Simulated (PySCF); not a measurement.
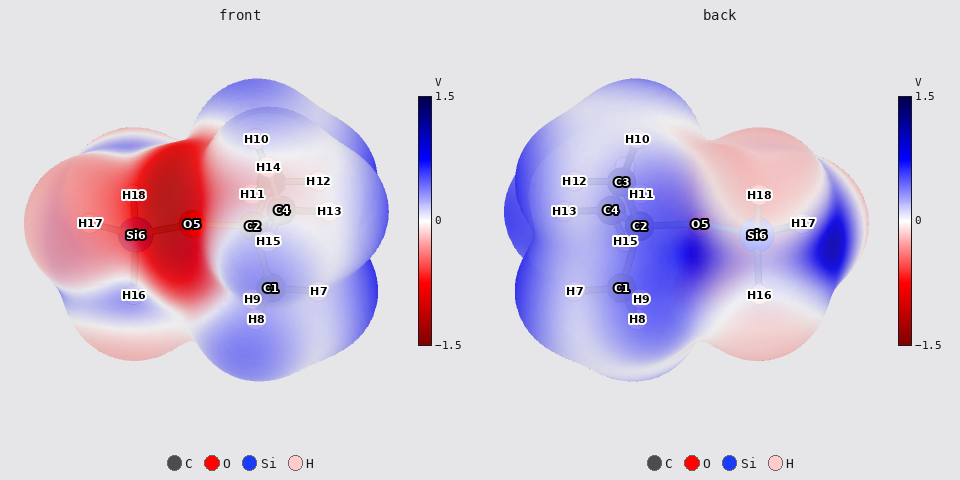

*C4H12OSi. The molecular electrostatic potential painted on the density surface at 0.001 e/bohr³, seen from the front and from behind; the colour scale runs from red (negative) to blue (positive).*

Geometry: GFN2-xTB.

Method: PySCF, PBE0/pcSseg-1, SCF density, gas phase, non-relativistic.

```yaml
atoms:
  - { symbol: C, position_ang: [-0.6557, -0.7355, -1.2154] }
  - { symbol: C, position_ang: [-0.3857, 0.1791, -0.0194] }
  - { symbol: C, position_ang: [-0.6927, -0.5538, 1.2877] }
  - { symbol: C, position_ang: [-1.2371, 1.4487, -0.1240] }
  - { symbol: O, position_ang: [0.9568, 0.6017, -0.0301] }
  - { symbol: Si, position_ang: [2.3775, -0.1527, 0.0454] }
  - { symbol: H, position_ang: [-1.7104, -0.9923, -1.2642] }
  - { symbol: H, position_ang: [-0.3704, -0.2310, -2.1353] }
  - { symbol: H, position_ang: [-0.0723, -1.6485, -1.1261] }
  - { symbol: H, position_ang: [-0.4354, 0.0794, 2.1334] }
  - { symbol: H, position_ang: [-0.1070, -1.4677, 1.3491] }
  - { symbol: H, position_ang: [-1.7485, -0.8053, 1.3410] }
  - { symbol: H, position_ang: [-2.2951, 1.2014, -0.1193] }
  - { symbol: H, position_ang: [-1.0216, 2.1059, 0.7146] }
  - { symbol: H, position_ang: [-0.9988, 1.9762, -1.0440] }
  - { symbol: H, position_ang: [2.5813, -1.0869, -1.0679] }
  - { symbol: H, position_ang: [3.2589, 1.0022, -0.0259] }
  - { symbol: H, position_ang: [2.5472, -0.9146, 1.2886] }
```

**Describe the electrostatic potential map.**

The most negative region (about −1.1 V, or −25 kcal/mol for a unit charge) lies over O5, the most positive (about +0.9 V, or +21 kcal/mol for a unit charge) over Si6. O5 is a likely acceptor of a hydrogen bond.

**How polar is the molecule by this calculation?**

Its dipole moment is 1.28 D.

The PBE0/pcSseg-1 NMR shielding run behind this (18 atoms in its input) took 54 s of wall time on one thread of Arm Neoverse N1, with a peak memory of 0.85 GiB. The host was shared with other jobs, which can slow a run.
